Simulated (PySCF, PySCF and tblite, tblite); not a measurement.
# C5H8F4: telling isomers apart by computed NMR, part 3 of 4

PySCF and tblite. Atoms count from 0. The steps go on from the part before.

## (10) Shieldings, isomer B, conformer 3: PBE0/pcSseg-1

What the job is given:

```
{"job": {"xc": "PBE0", "basis": "pcSseg-1", "kind": "nmr", "pop": false}, "charge": 0, "multiplicity": 1}
C      2.537240     0.258063     0.137607
C      1.288015    -0.583441     0.345215
F      1.227232    -1.006566     1.646765
C      0.010811     0.208362    -0.009152
F      0.018910     1.423529     0.589382
F      0.072169     0.472874    -1.351787
C     -1.330946    -0.514045     0.238619
C     -2.512896     0.392520    -0.065632
F     -1.397565    -0.939933     1.538917
H      2.504170     1.129935     0.786787
H      3.414425    -0.333864     0.383749
H      2.594883     0.580600    -0.897984
H      1.299789    -1.487187    -0.280015
H     -1.340260    -1.415801    -0.389458
H     -2.487216     1.261309     0.587886
H     -2.468571     0.717790    -1.100957
H     -3.437187    -0.152113     0.105546
```

Log:

```text
coarse grid: 14736 points
cycle   1  E = -593.8270392935  dE =  1.068e+00  |g| = 9.477e-01  |ddm| = 3.429e+00
cycle   2  E = -593.6547348625  dE =  1.723e-01  |g| = 1.439e+00  |ddm| = 1.400e+00
cycle   3  E = -593.9772840210  dE = -3.225e-01  |g| = 8.490e-02  |ddm| = 8.906e-01
cycle   4  E = -593.9784504345  dE = -1.166e-03  |g| = 4.205e-02  |ddm| = 7.744e-02
cycle   5  E = -593.9788238716  dE = -3.734e-04  |g| = 7.961e-03  |ddm| = 3.234e-02
cycle   6  E = -593.9788326934  dE = -8.822e-06  |g| = 3.690e-03  |ddm| = 7.294e-03
cycle   7  E = -593.9788347535  dE = -2.060e-06  |g| = 4.133e-04  |ddm| = 2.455e-03
final grid: 145432 points
cycle   8  E = -594.0584008146  dE = -6.272e-05  |g| = 9.512e-03  |ddm| = 3.130e-02
cycle   9  E = -594.0583882746  dE =  1.254e-05  |g| = 1.313e-02  |ddm| = 1.513e-02
cycle  10  E = -594.0584199011  dE = -3.163e-05  |g| = 1.223e-03  |ddm| = 8.037e-03
cycle  11  E = -594.0584201584  dE = -2.573e-07  |g| = 2.628e-04  |ddm| = 9.675e-04
cycle  12  E = -594.0584201703  dE = -1.186e-08  |g| = 6.864e-05  |ddm| = 1.983e-04
cycle  13  E = -594.0584201711  dE = -8.333e-10  |g| = 2.429e-05  |ddm| = 6.504e-05
converged SCF energy = -594.0584201711

GIAO shielding tensors (ppm)
atom      isotropic    diamagn.    paramagn.     s11        s22        s33       span
  0 C      170.859     247.040     -76.181    155.516    169.486    187.575     32.059
  1 C       92.605     243.042    -150.437     63.024     81.792    133.000     69.976
  2 F      393.813     473.071     -79.259    360.512    392.780    428.146     67.634
  3 C       64.246     246.583    -182.337     57.757     58.328     76.654     18.897
  4 F      334.309     476.681    -142.372    241.592    350.216    411.120    169.527
  5 F      310.046     477.260    -167.214    218.235    334.474    377.428    159.194
  6 C       92.601     243.047    -150.446     63.025     81.794    132.983     69.958
  7 C      170.878     247.052     -76.174    155.569    169.481    187.585     32.016
  8 F      393.862     473.075     -79.213    360.573    392.851    428.161     67.588
  9 H       29.727      29.117       0.610     25.173     29.433     34.576      9.403
 10 H       30.164      27.191       2.973     26.034     27.483     36.974     10.940
 11 H       30.308      29.116       1.192     25.237     29.314     36.374     11.137
 12 H       26.768      30.691      -3.923     25.107     26.353     28.844      3.738
 13 H       26.771      30.701      -3.930     25.108     26.360     28.845      3.737
 14 H       29.730      29.127       0.604     25.178     29.429     34.585      9.407
 15 H       30.310      29.129       1.181     25.238     29.321     36.372     11.134
 16 H       30.166      27.210       2.956     26.036     27.484     36.977     10.942
```

Wall time 31 s (1 thread of Arm Neoverse V1, shared host); peak memory 1 GiB.

Key values: HOMO -9.03 eV, LUMO 1.22 eV; dipole 2.25 D.

## (11) Boltzmann average, isomer B: properties at PBE0/pcSseg-1

What the job is given:

```
{"job": {"study": "conf", "smiles": "C[C@H](F)C(F)(F)[C@@H](C)F", "search": {"seed": 6957, "n_embed": 200, "ff_keep": 30, "window": 2.5, "nmax": 7, "temps": [250, 298.15, 350], "t_ref": 298.15, "order": 0.0005}, "level": {"nmr": {"xc": "PBE0", "basis": "pcSseg-1"}}, "kind": "conf"}, "charge": 0, "multiplicity": 1}
C     -2.236004     0.053413     0.470544
C     -1.353293    -0.203751    -0.737519
F     -1.306913     0.917768    -1.536206
C      0.098834    -0.582196    -0.377910
F      0.080045    -1.525063     0.600692
F      0.664967    -1.208802    -1.451548
C      1.024333     0.589469     0.004027
C      2.406681     0.104311     0.403958
F      0.458419     1.284599     1.047288
H     -2.265729    -0.832828     1.097056
H     -1.855735     0.890362     1.048936
H     -3.240791     0.288145     0.129548
H     -1.758696    -1.009967    -1.364026
H      1.060954     1.277332    -0.850077
H      2.861249    -0.429273    -0.425427
H      3.024573     0.957787     0.668434
H      2.330109    -0.559275     1.262319
```

Log:

```text
conformer  sym    E(xTB)   E(DFT)   G(298.15 K)  weight  dipole/D
    1     C1      0.000    0.000    0.000   0.8871    0.286
    2     C1      1.677    1.299    1.288   0.1009    2.674
    3     Cs      2.714    2.931    2.550   0.0120    2.252

mean shielding (ppm) by class
class atoms           250 K   298.15 K      350 K
  0 C  0,7          170.078    170.086    170.098
  1 C  1,6           93.408     93.422     93.432
  2 F  2,8          398.773    398.845    398.897
  3 C  3             60.828     60.829     60.844
  4 F  4            324.201    324.095    324.029
  5 F  5            302.538    303.326    304.145
  6 H  9,10,11       30.066     30.068     30.069
  7 H  12,13          26.45     26.462     26.474
```

The search (ETKDG and KDG, MMFF94s, GFN2-xTB) embedded 200 structures, kept 6 distinct ones after the force field and 5 after xTB; 3 were carried on (window 2.5 kcal/mol at the search's own energies). Energies: PBE0/pcSseg-1 with D3(BJ).

Conformer by conformer (298 K):

```csv
no.,group,mirror pair,ΔE xTB,ΔE DFT,ΔG,weight (%),μ (D),F2–C1–C3–F4 (°),F4–C3–C6–F8 (°),"A, B, C (GHz)"
1,C1,yes,0.00,0.00,0.00,88.7,0.29,169,-69,"2.03, 1.37, 1.22"
2,C1,yes,1.68,1.30,1.29,10.1,2.67,87,56,"2.27, 1.30, 1.08"
3,Cs,no,2.71,2.93,2.55,1.2,2.25,73,-73,"2.29, 1.38, 1.05"
```

Energies in kcal/mol. ΔG holds xTB vibrations and rotation, symmetry numbers and mirror pairs.

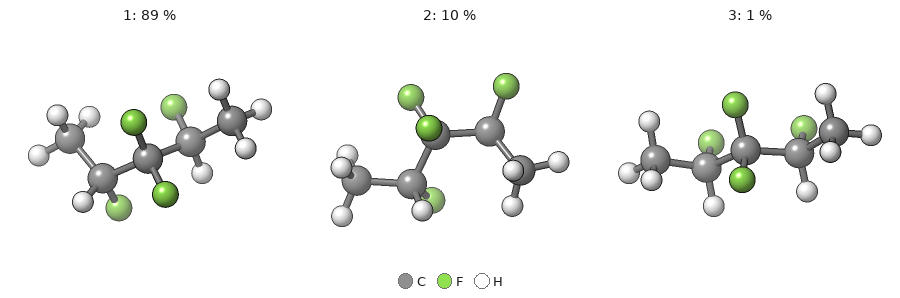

The conformers with their weights.

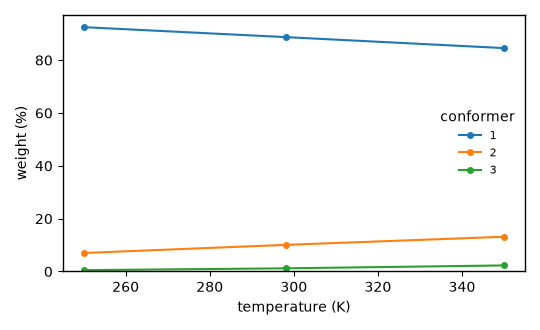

Weights against temperature.

Other ways of weighting, at the same temperature:

```csv
scheme,1,2,3,mean μ (D)
DFT free energy,89,10,1,0.55
"DFT energy, symmetry counted",90,10,0,0.53
DFT energy alone,89,10,1,0.54
"xTB energy, symmetry counted",94,6,0,0.43
xTB free energy,93,6,2,0.46
lowest conformer only,100,0,0,0.29
equal weights,33,33,33,1.74
conformers found from three starts alone,99,0,1,0.31
```

Shifts against references run at the same level (1H TMS 31.72, 19F CFCl3 170.9, 13C TMS 186.9 ppm of shielding), by class of atoms, at 298 K:

```csv
atoms,environment,no. 1,no. 2,no. 3,average
C3,fully substituted sp3 carbon bonded to 2 F,126.1,126.8,122.7,126.1
"C1, C6",sp3 CH bonded to F,93.6,92.9,94.3,93.5
"C0, C7",methyl carbon,16.9,16.8,16.1,16.8
"H12, H13",hydrogen on an sp3 CH bonded to F,5.29,4.99,4.95,5.25
"H9, H10, H11 and 3 more",hydrogen on a methyl carbon,1.65,1.61,1.65,1.65
F5,fluorine of a CF2 group,-129.9,-153.4,-139.1,-132.4
F4,fluorine of a CF2 group,-153.6,-148.0,-163.4,-153.1
"F2, F8",fluorine on an sp3 carbon,-227.6,-231.0,-222.9,-227.9
```

Effective distances for nuclear Overhauser effects, ⟨r⁻⁶⟩^(−1/6) as a mean over all pairs of two classes, so longer than the nearest pair where a class holds remote atoms (Å): H9···H12 2.90.

## (12) Shieldings, isomer B, conformer 1: wB97X-D/pcSseg-1 in cyclohexane

What the job is given:

```
{"job": {"xc": "wB97X-D", "basis": "pcSseg-1", "solvent": "cyclohexane", "kind": "nmr", "pop": false}, "charge": 0, "multiplicity": 1}
C     -2.236004     0.053413     0.470544
C     -1.353293    -0.203751    -0.737519
F     -1.306913     0.917768    -1.536206
C      0.098834    -0.582196    -0.377910
F      0.080045    -1.525063     0.600692
F      0.664967    -1.208802    -1.451548
C      1.024333     0.589469     0.004027
C      2.406681     0.104311     0.403958
F      0.458419     1.284599     1.047288
H     -2.265729    -0.832828     1.097056
H     -1.855735     0.890362     1.048936
H     -3.240791     0.288145     0.129548
H     -1.758696    -1.009967    -1.364026
H      1.060954     1.277332    -0.850077
H      2.861249    -0.429273    -0.425427
H      3.024573     0.957787     0.668434
H      2.330109    -0.559275     1.262319
```

Log:

```text
coarse grid: 14736 points
cycle   1  E = -594.2357382938  dE =  1.276e+00  |g| = 1.030e+00  |ddm| = 3.374e+00
cycle   2  E = -594.1907730775  dE =  4.497e-02  |g| = 1.244e+00  |ddm| = 1.195e+00
cycle   3  E = -594.4184151558  dE = -2.276e-01  |g| = 5.585e-02  |ddm| = 6.461e-01
cycle   4  E = -594.4189554858  dE = -5.403e-04  |g| = 2.398e-02  |ddm| = 5.035e-02
cycle   5  E = -594.4190768761  dE = -1.214e-04  |g| = 4.945e-03  |ddm| = 2.312e-02
cycle   6  E = -594.4190830430  dE = -6.167e-06  |g| = 9.706e-04  |ddm| = 4.992e-03
final grid: 145432 points
cycle   7  E = -594.5028561266  dE = -2.008e-04  |g| = 1.213e-02  |ddm| = 4.890e-02
cycle   8  E = -594.5028530060  dE =  3.121e-06  |g| = 1.366e-02  |ddm| = 1.446e-02
cycle   9  E = -594.5028776866  dE = -2.468e-05  |g| = 6.311e-04  |ddm| = 6.550e-03
cycle  10  E = -594.5028777794  dE = -9.281e-08  |g| = 3.667e-04  |ddm| = 1.128e-03
cycle  11  E = -594.5028778096  dE = -3.021e-08  |g| = 3.709e-05  |ddm| = 3.627e-04
cycle  12  E = -594.5028778102  dE = -5.630e-10  |g| = 1.697e-05  |ddm| = 9.450e-05
converged SCF energy = -594.5028778102

GIAO shielding tensors (ppm)
atom      isotropic    diamagn.    paramagn.     s11        s22        s33       span
  0 C      168.184     248.904     -80.720    152.685    166.928    184.939     32.254
  1 C       90.559     243.849    -153.289     60.361     80.682    130.635     70.273
  2 F      403.734     475.675     -71.941    379.660    403.683    427.859     48.198
  3 C       60.379     246.326    -185.947     51.322     56.373     73.441     22.119
  4 F      327.847     477.001    -149.154    228.526    352.235    402.779    174.254
  5 F      305.651     476.290    -170.638    226.808    338.302    351.844    125.036
  6 C       95.660     244.154    -148.493     59.203     81.185    146.593     87.390
  7 C      171.392     246.860     -75.469    154.781    171.498    187.895     33.114
  8 F      404.105     476.431     -72.326    371.099    404.482    436.733     65.633
  9 H       30.362      29.906       0.457     25.544     29.599     35.943     10.399
 10 H       29.741      30.699      -0.958     24.505     30.725     33.994      9.489
 11 H       30.165      27.598       2.567     26.105     27.294     37.097     10.992
 12 H       26.525      29.506      -2.981     25.027     25.541     29.007      3.979
 13 H       26.431      30.788      -4.357     24.582     26.502     28.208      3.626
 14 H       30.387      28.517       1.871     25.220     29.122     36.819     11.600
 15 H       30.135      27.522       2.613     25.907     27.543     36.955     11.048
 16 H       29.887      29.317       0.571     25.364     29.404     34.895      9.531
```

Run time: 52 s. Hardware: 1 thread of Arm Neoverse V1, shared host; peak memory 1.2 GiB.

This run: HOMO -10.99 eV, LUMO 3.46 eV; dipole 0.31 D.

## (13) Single-point energy, isomer B, conformer 1: BLYP/pcseg-1 in cyclohexane

The job, as its differences from that of step 12:

```diff
@@ -1,2 +1,2 @@
-{"job": {"xc": "wB97X-D", "basis": "pcSseg-1", "solvent": "cyclohexane", "kind": "nmr", "pop": false}, "charge": 0, "multiplicity": 1}
+{"job": {"xc": "BLYP", "basis": "pcseg-1", "solvent": "cyclohexane", "kind": "sp"}, "charge": 0, "multiplicity": 1}
 C     -2.236004     0.053413     0.470544
```

Log:

```text
coarse grid: 14736 points
cycle   1  E = -594.2153090650  dE =  8.836e-01  |g| = 8.989e-01  |ddm| = 3.963e+00
cycle   2  E = -593.8731485254  dE =  3.422e-01  |g| = 1.682e+00  |ddm| = 2.012e+00
cycle   3  E = -594.3591776641  dE = -4.860e-01  |g| = 1.641e-01  |ddm| = 1.327e+00
cycle   4  E = -594.3647465320  dE = -5.569e-03  |g| = 6.039e-02  |ddm| = 1.824e-01
cycle   5  E = -594.3655593183  dE = -8.128e-04  |g| = 1.050e-02  |ddm| = 5.359e-02
cycle   6  E = -594.3655813266  dE = -2.201e-05  |g| = 4.630e-03  |ddm| = 1.456e-02
cycle   7  E = -594.3655850250  dE = -3.698e-06  |g| = 1.132e-03  |ddm| = 4.510e-03
final grid: 145432 points
cycle   8  E = -594.4770026025  dE = -5.056e-05  |g| = 1.501e-02  |ddm| = 3.556e-02
cycle   9  E = -594.4768938014  dE =  1.088e-04  |g| = 2.875e-02  |ddm| = 3.146e-02
cycle  10  E = -594.4770457125  dE = -1.519e-04  |g| = 1.981e-03  |ddm| = 2.144e-02
cycle  11  E = -594.4770465015  dE = -7.890e-07  |g| = 3.809e-04  |ddm| = 1.913e-03
cycle  12  E = -594.4770465345  dE = -3.300e-08  |g| = 6.124e-05  |ddm| = 3.842e-04
cycle  13  E = -594.4770465352  dE = -7.360e-10  |g| = 2.215e-05  |ddm| = 8.261e-05
converged SCF energy = -594.4770465352
```

Run time: 9.2 s. Hardware: 1 thread of Arm Neoverse V1, shared host; peak memory 0.84 GiB.

Key values: HOMO -7.28 eV, LUMO 0.66 eV; dipole 0.29 D.

## (14) Shieldings, isomer B, conformer 2: wB97X-D/pcSseg-1 in cyclohexane

What the job is given:

```
{"job": {"xc": "wB97X-D", "basis": "pcSseg-1", "solvent": "cyclohexane", "kind": "nmr", "pop": false}, "charge": 0, "multiplicity": 1}
C      2.419702     0.254161     0.206205
C      0.942895     0.311013    -0.138928
F      0.706596    -0.360768    -1.320008
C      0.056387    -0.301142     0.966511
F      0.683244    -1.352838     1.554274
F     -0.069636     0.633853     1.949595
C     -1.329781    -0.749144     0.467444
C     -2.132960     0.388691    -0.140005
F     -2.018032    -1.270344     1.537876
H      2.996453     0.717301    -0.589464
H      2.592690     0.785513     1.137631
H      2.735225    -0.779980     0.319836
H      0.607754     1.343596    -0.299367
H     -1.185336    -1.576022    -0.239386
H     -2.159162     1.235075     0.542810
H     -1.702795     0.688816    -1.090236
H     -3.150241     0.044251    -0.306958
```

Log:

```text
coarse grid: 14736 points
cycle   1  E = -594.2311859459  dE =  1.285e+00  |g| = 1.039e+00  |ddm| = 3.384e+00
cycle   2  E = -594.1789969714  dE =  5.219e-02  |g| = 1.274e+00  |ddm| = 1.247e+00
cycle   3  E = -594.4177260474  dE = -2.387e-01  |g| = 5.691e-02  |ddm| = 6.771e-01
cycle   4  E = -594.4182922717  dE = -5.662e-04  |g| = 2.506e-02  |ddm| = 5.122e-02
cycle   5  E = -594.4184217799  dE = -1.295e-04  |g| = 5.829e-03  |ddm| = 2.502e-02
cycle   6  E = -594.4184289208  dE = -7.141e-06  |g| = 1.821e-03  |ddm| = 5.292e-03
final grid: 145432 points
cycle   7  E = -594.5014248155  dE = -2.353e-04  |g| = 1.178e-02  |ddm| = 4.962e-02
cycle   8  E = -594.5014213372  dE =  3.478e-06  |g| = 1.341e-02  |ddm| = 1.442e-02
cycle   9  E = -594.5014453392  dE = -2.400e-05  |g| = 5.965e-04  |ddm| = 6.682e-03
cycle  10  E = -594.5014454226  dE = -8.346e-08  |g| = 3.421e-04  |ddm| = 1.116e-03
cycle  11  E = -594.5014454485  dE = -2.587e-08  |g| = 4.124e-05  |ddm| = 3.126e-04
cycle  12  E = -594.5014454491  dE = -5.630e-10  |g| = 2.151e-05  |ddm| = 8.813e-05
converged SCF energy = -594.5014454491

GIAO shielding tensors (ppm)
atom      isotropic    diamagn.    paramagn.     s11        s22        s33       span
  0 C      170.873     246.284     -75.410    156.598    169.972    186.051     29.453
  1 C       92.700     246.181    -153.481     60.897     80.253    136.949     76.052
  2 F      405.766     477.062     -71.296    379.699    406.183    431.416     51.716
  3 C       59.590     247.019    -187.428     45.551     56.700     76.519     30.968
  4 F      323.073     474.897    -151.824    225.834    342.489    400.895    175.061
  5 F      328.247     475.746    -147.499    221.264    354.337    409.139    187.876
  6 C       94.319     246.460    -152.141     62.968     83.545    136.445     73.477
  7 C      168.806     249.630     -80.824    150.521    168.963    186.934     36.412
  8 F      409.921     470.509     -60.588    376.675    399.188    453.902     77.226
  9 H       30.144      27.814       2.330     25.909     27.488     37.037     11.128
 10 H       30.416      28.221       2.195     25.649     28.916     36.684     11.035
 11 H       29.866      28.982       0.884     25.291     29.240     35.066      9.775
 12 H       26.999      31.940      -4.941     25.800     26.845     28.351      2.551
 13 H       26.514      31.054      -4.540     23.807     26.660     29.076      5.268
 14 H       30.015      30.114      -0.099     25.964     29.478     34.602      8.638
 15 H       30.403      30.928      -0.525     25.375     29.949     35.886     10.510
 16 H       30.019      27.808       2.211     25.772     27.430     36.854     11.082
```

Wall time 49 s (1 thread of Arm Neoverse V1, shared host); peak memory 1.2 GiB.

This run: HOMO -11.08 eV, LUMO 3.41 eV; dipole 2.99 D.

## (15) Single-point energy, isomer B, conformer 2: BLYP/pcseg-1 in cyclohexane

The job, as its differences from that of step 14:

```diff
@@ -1,2 +1,2 @@
-{"job": {"xc": "wB97X-D", "basis": "pcSseg-1", "solvent": "cyclohexane", "kind": "nmr", "pop": false}, "charge": 0, "multiplicity": 1}
+{"job": {"xc": "BLYP", "basis": "pcseg-1", "solvent": "cyclohexane", "kind": "sp"}, "charge": 0, "multiplicity": 1}
 C      2.419702     0.254161     0.206205
```

Log:

```text
coarse grid: 14736 points
cycle   1  E = -594.2112282194  dE =  8.886e-01  |g| = 9.065e-01  |ddm| = 3.977e+00
cycle   2  E = -593.8531954643  dE =  3.580e-01  |g| = 1.718e+00  |ddm| = 2.098e+00
cycle   3  E = -594.3564362042  dE = -5.032e-01  |g| = 1.726e-01  |ddm| = 1.395e+00
cycle   4  E = -594.3626598895  dE = -6.224e-03  |g| = 6.188e-02  |ddm| = 1.930e-01
cycle   5  E = -594.3635035467  dE = -8.437e-04  |g| = 1.210e-02  |ddm| = 5.614e-02
cycle   6  E = -594.3635310408  dE = -2.749e-05  |g| = 5.487e-03  |ddm| = 1.608e-02
cycle   7  E = -594.3635359393  dE = -4.898e-06  |g| = 1.357e-03  |ddm| = 5.235e-03
final grid: 145432 points
cycle   8  E = -594.4750862770  dE = -5.295e-05  |g| = 1.464e-02  |ddm| = 3.824e-02
cycle   9  E = -594.4749824830  dE =  1.038e-04  |g| = 2.795e-02  |ddm| = 3.078e-02
cycle  10  E = -594.4751280446  dE = -1.456e-04  |g| = 2.181e-03  |ddm| = 2.127e-02
cycle  11  E = -594.4751289967  dE = -9.521e-07  |g| = 3.930e-04  |ddm| = 2.209e-03
cycle  12  E = -594.4751290303  dE = -3.356e-08  |g| = 8.675e-05  |ddm| = 4.049e-04
cycle  13  E = -594.4751290316  dE = -1.308e-09  |g| = 3.274e-05  |ddm| = 9.778e-05
cycle  14  E = -594.4751290317  dE = -1.617e-10  |g| = 1.197e-05  |ddm| = 3.404e-05
converged SCF energy = -594.4751290317
```

Wall time 11 s (1 thread of Arm Neoverse V1, shared host); peak memory 0.85 GiB.

Key values: HOMO -7.32 eV, LUMO 0.69 eV; dipole 2.70 D.

[end of part 3 of 4]
